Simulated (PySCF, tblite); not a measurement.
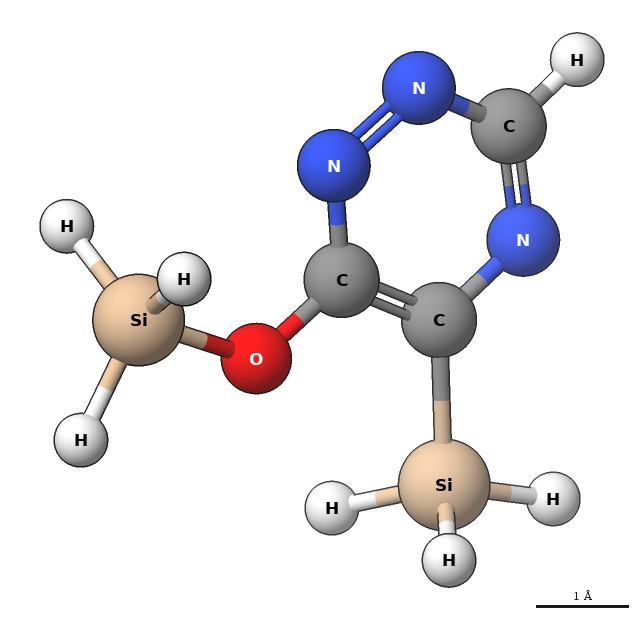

The picture shows a molecular structure as a ball-and-stick model. Double and triple bonds are drawn as two and three sticks.

The computed structure is the end point of a GFN2-xTB optimisation. A GFN2-xTB frequency run at this geometry shows a minimum.

Question: Give the formula.

Answer: C3H7N3OSi2, 16 atoms: 3 carbon, 7 hydrogen, 3 nitrogen, 1 oxygen and 2 silicon.

Question: Count the bonded pairs by element.

Answer: 6 Si–H, 4 C–N, 1 O–Si, 1 C–O, 1 N–N, 1 C–Si, 1 C–C, 1 C–H.

More results for the same structure follow; atom numbers are the same in all pictures, views and colours differ.

Shape

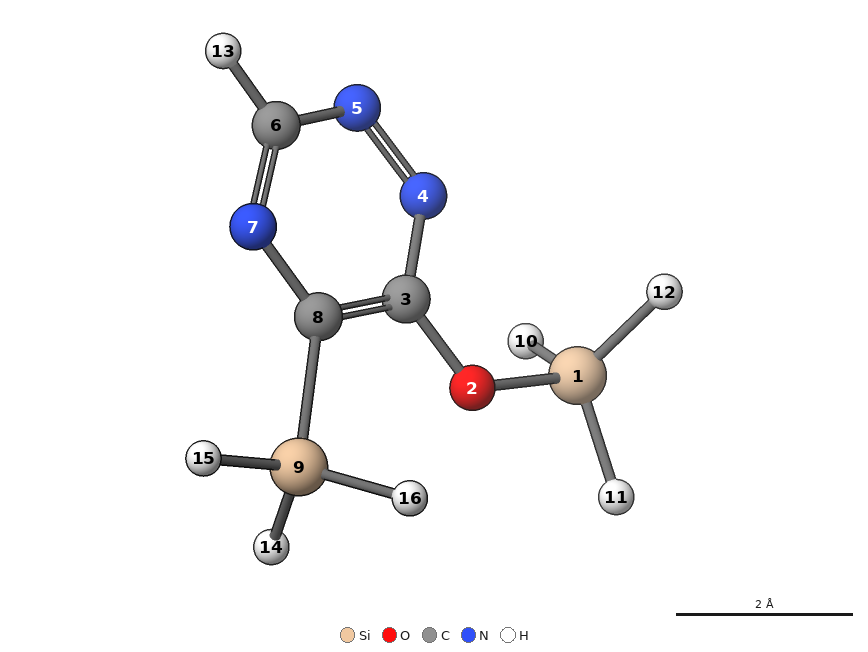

A GFN2-xTB frequency run at this geometry shows a minimum.

Question: What is the geometry at N4?

Answer: N4 has 2 neighbours (C3 at 1.32, N5 at 1.31 Å); the arrangement is bent.

Question: What is the geometry at N7?

Answer: N7 has 2 neighbours (C6 at 1.34, C8 at 1.32 Å); the arrangement is bent.

Question: How are the neighbours of atom 9 arranged?

Answer: Si9 has 4 neighbours (C8 at 1.89, H14 at 1.46, H15 at 1.46, H16 at 1.46 Å); the arrangement is tetrahedral.

Question: How are the neighbours of atom 5 arranged?

Answer: N5 has 2 neighbours (N4 at 1.31, C6 at 1.31 Å); the arrangement is bent.

Question: What is the dihedral angle O2–C3–C8–N7?

Answer: 180° in size, that is anti.

Ring current

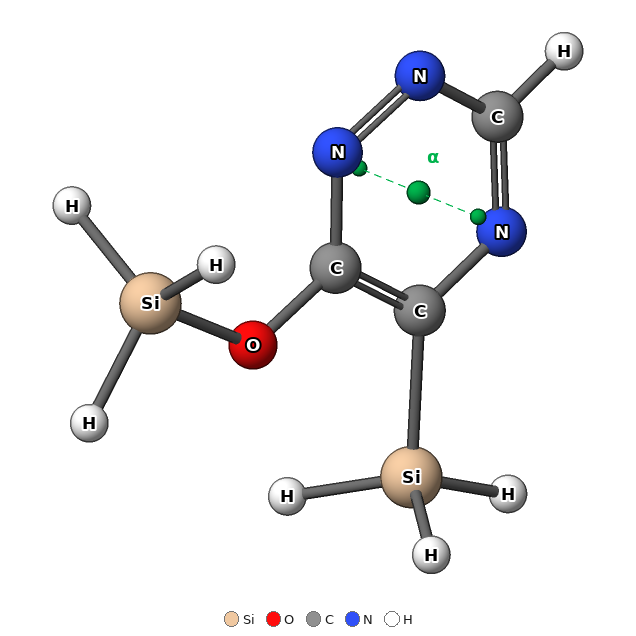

The small points mark where nucleus-independent chemical shifts (NICS) were computed: at the centre of each lettered ring and 1 Å above and below it. A GFN2-xTB frequency run at this geometry shows a minimum. Properties computed with GIAO PBE0/pcSseg-1 NMR shielding, non-relativistic, gas phase (PySCF 2.14.0).

Give NICS(0), NICS(1) and the out-of-plane component NICS(1)zz for each ring (means of the two sides).

| ring | members | NICS(0) | NICS(1) | NICS(1)zz |
| --- | --- | --- | --- | --- |
| α | C3N3 | −3.6 | −10.2 | −24.6 |

Values in ppm.

Question: What do the values say about the ring currents?

Answer: Ring α: diatropic, as in an aromatic ring. NICS is one index among several.

Electronic properties

A GFN2-xTB frequency run at this geometry shows a minimum. Properties computed with ωB97X-D/def2-SVPD, gas phase (PySCF 2.14.0). Excitations: vertical, linear response.

Question: Estimate the HOMO–LUMO gap.

Answer: 8.32 eV.

Question: Estimate the lowest vertical singlet excitation.

Answer: 3.10 eV.

Question: Estimate the brightest of the 8 lowest singlets.

Answer: 6.32 eV.

Question: Give the HOMO energy (Kohn–Sham orbital) at this level.

Answer: −8.85 eV.

Charges

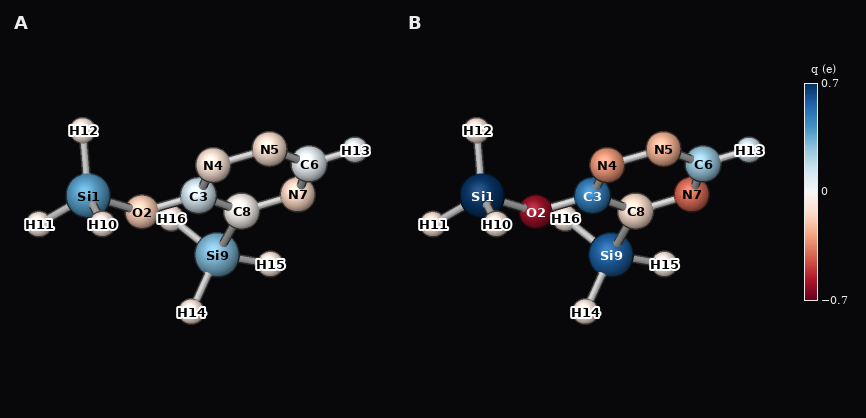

Atomic charges of one calculation by 2 schemes, on one colour scale. A GFN2-xTB frequency run at this geometry shows a minimum. Computed with PBE0/pcSseg-1 (PySCF 2.14.0).

Question: The schemes are Hirshfeld, Mulliken. Which panel shows which?

Answer: A Hirshfeld, B Mulliken.

List the charges (e), one line for each set of equivalent atoms.

```json
{"atom": "Si1", "Hirshfeld": "0.39", "Mulliken": "0.69"}
{"atom": "O2", "Hirshfeld": "−0.17", "Mulliken": "−0.60"}
{"atom": "C3", "Hirshfeld": "0.13", "Mulliken": "0.49"}
{"atom": "N4", "Hirshfeld": "−0.10", "Mulliken": "−0.30"}
{"atom": "N5", "Hirshfeld": "−0.11", "Mulliken": "−0.24"}
{"atom": "C6", "Hirshfeld": "0.06", "Mulliken": "0.26"}
{"atom": "N7", "Hirshfeld": "−0.14", "Mulliken": "−0.39"}
{"atom": "C8", "Hirshfeld": "−0.03", "Mulliken": "−0.12"}
{"atom": "Si9", "Hirshfeld": "0.31", "Mulliken": "0.58"}
{"atom": "H10, H12", "Hirshfeld": "−0.07", "Mulliken": "−0.08"}
{"atom": "H11", "Hirshfeld": "−0.07", "Mulliken": "−0.10"}
{"atom": "H13", "Hirshfeld": "0.06", "Mulliken": "0.13"}
{"atom": "H14, H16", "Hirshfeld": "−0.07", "Mulliken": "−0.07"}
{"atom": "H15", "Hirshfeld": "−0.07", "Mulliken": "−0.07"}
```

Mulliken values depend strongly on the basis set and can even reverse the polarity of a bond. The geometry is semi-empirical. Around Si such bond lengths and angles can be off by a tenth of an ångström or more and by several degrees, and values that hang on the shape move with them.

Wall-clock times with 16 atoms in the input: PBE0/pcSseg-1 NMR shielding in PySCF, 71 s; TDDFT wB97X-D/def2-SVPD in PySCF, 2.2 min. They ran on one thread of Arm Neoverse N1. The hosts were shared, so the times are rough.
